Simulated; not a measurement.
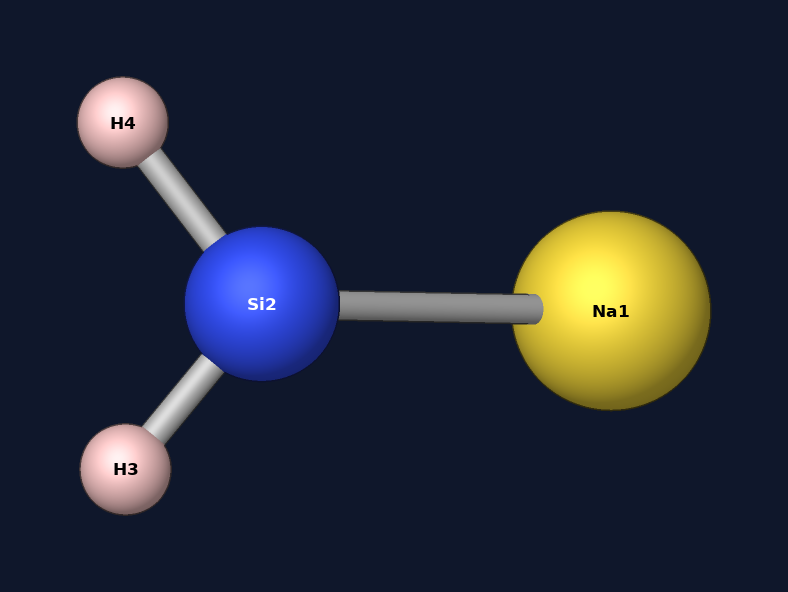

The questions are on Mulliken charges. Charge 0, doublet. Geometry: atoms displaced at random (about 0.05 Å) from a stationary point of GFN2-xTB. Properties computed with UKS ωB97M-V/def2-TZVPP.

Give the Mulliken charges atom by atom.

```tsv
atom	value (e)
Na1	0.42
Si2	−0.35
H3	−0.02
H4	−0.05
```

Mulliken values depend strongly on the basis set and can even reverse the polarity of a bond.

Run time: the wB97M-V/def2-TZVPP run behind this (4 atoms in its input) took 4 s of wall time on 4 threads (processor not recorded). The program was a development build.
